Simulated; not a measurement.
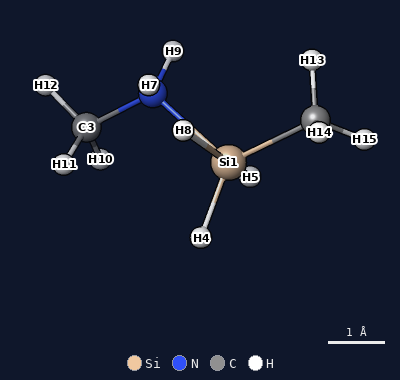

This is the input geometry for a relaxation of C$_{2}$H$_{11}$NSi (started from a transition state, displaced along its imaginary mode). A ball-and-stick model, seen at a tilt.

Computed with RKS PBE0-D4/def2-TZVP.

The input:
```yaml
crystal:
  periodic: [false, false, false]
  atoms:
    - {symbol: Si, position_ang: [-0.523562, 0.628063, 0.310147]}
    - {symbol: N, position_ang: [0.571022, -0.728944, -0.532848]}
    - {symbol: C, position_ang: [0.723752, -0.594720, -1.989363]}
    - {symbol: H, position_ang: [-0.597331, 1.908771, -0.430354]}
    - {symbol: H, position_ang: [-1.807721, -0.046798, -0.278986]}
    - {symbol: C, position_ang: [-0.821747, 0.407518, 2.129381]}
    - {symbol: H, position_ang: [1.219837, -0.338847, -0.074201]}
    - {symbol: H, position_ang: [1.170762, 1.024208, 0.687464]}
    - {symbol: H, position_ang: [0.314675, -1.686576, -0.265589]}
    - {symbol: H, position_ang: [-0.242368, -0.654536, -2.491826]}
    - {symbol: H, position_ang: [1.154584, 0.387284, -2.169932]}
    - {symbol: H, position_ang: [1.389223, -1.361989, -2.379016]}
    - {symbol: H, position_ang: [-0.359153, -0.531661, 2.454796]}
    - {symbol: H, position_ang: [-0.310095, 1.213131, 2.650142]}
    - {symbol: H, position_ang: [-1.881779, 0.375096, 2.380285]}
basis:
  gaussian: {orbitals: def2-TZVP}
hamiltonian: {xc: pbe0, dispersion: d4}
relax: {f_tol: 0.005, max_steps: 200}
```

Run as
```bash
dft run in.yaml --threads 8 --pin off --events-out ev --progress --plain --max-ram 19148MiB
```

**What does the optimiser find from here?**

The energy falls by 198.5 kJ/mol in 18 geometry steps. The largest force component goes from 7.5 to 0.0014 eV/Å. H4 moves most after the best rigid fit: 1.63 Å. By element the largest moves are H 1.63 Å, Si 0.82 Å, N 0.53 Å, C 0.33 Å. Some distances before and after: Si1–H7 2.030 → 3.706 Å, Si1–N2 1.937 → 3.208 Å, Si1–C3 2.888 → 3.700 Å, Si1–H8 1.780 → 1.487 Å. Bonds break, among them: Si1–N2 (1.94 → 3.21 Å). Among the angles between lasting bonds that change: H5–Si1–H8 163.0° → 109.7°, C6–Si1–H8 88.4° → 112.4°, H4–Si1–H8 87.8° → 106.6°.

The structure at the end:

```xyz
15

Si   -0.8248    1.3796    0.4559
N     0.8084   -1.2069   -0.5116
C     0.8939   -0.8719   -1.9238
H    -1.5468    2.6732    0.6523
H    -1.5632    0.6335   -0.5962
C    -0.7871    0.4661    2.0873
H     1.7313   -1.2460   -0.0980
H     0.5363    1.7224   -0.0339
H     0.3912   -2.1206   -0.3865
H    -0.1125   -0.8270   -2.3451
H     1.3292    0.1238   -2.0318
H     1.4862   -1.5701   -2.5308
H    -0.2664   -0.4847    1.9718
H    -0.2739    1.0583    2.8486
H    -1.8018    0.2702    2.4418
```

The end point in the same view:

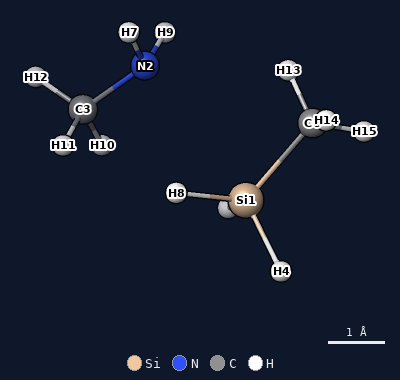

Cost: the PBE0-D4/def2-TZVP run behind this (15 atoms in its input) needed 16 s of wall time on 8 threads of Intel Xeon 6975P-C. The host was shared, and the program was a development build.
